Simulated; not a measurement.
```xyz
4
Lattice="2.9978 -2.9978 0.0000 2.9978 2.9978 0.0000 0.0000 0.0000 7.1922" Properties=species:S:1:pos:R:3 pbc="T T T"
La    2.9978    0.0000    0.0000
La    0.0000    0.0000    3.5961
Sb    0.0000    0.0000    0.0000
Sb    2.9978    0.0000    3.5961
```

Space group I4/mmm; a generated structure, not necessarily the stable one; built by placing these elements on a known structure type; computed pressure about 10 GPa in this cell.

All numbers below come from an electronic-structure code, DFT PBE, scalar-relativistic, plane waves, PAW.

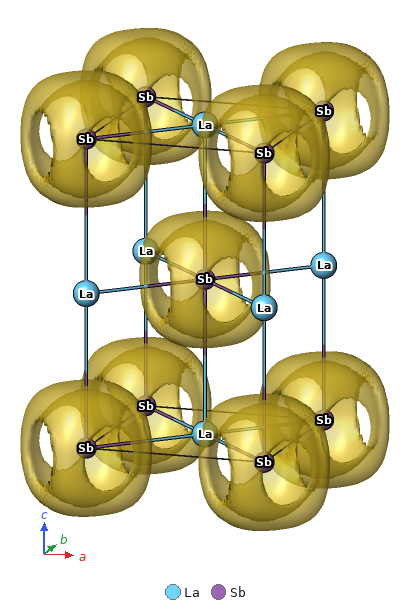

LaSb. Isosurface of the electron localisation function at 0.6 (yellow), seen slightly off an axis. Only the valence region is drawn (cores and ρ < 0.01 e/Å³ removed). Sticks mark near contacts.

### Identify the bonds, lone pairs and shells in this picture.

The ELF exceeds this value in two regions wrapped around Sb (the valence shell of each), counted in one cell of 4 atoms. Regions shared between cells count once.

Values along the shortest contacts:
La–Sb (3.00 Å): the ELF peaks at about 0.50 in the valence shell of Sb, 1.2 Å from its nucleus, and drops to about 0.30 between the two atoms (no shared electron pair shows on this line).

The PBE single point behind this (2 atoms in its input) took 10 s of wall time on 2 threads of Arm Neoverse V1, with a peak memory of 0.52 GiB. Launch command: `dft run input.yaml --threads 2 --pin off --max-ram 5120MiB --backend cpu --events-out ev --progress --plain --runs-dir out`. The host was shared with other jobs. The program was a development build.
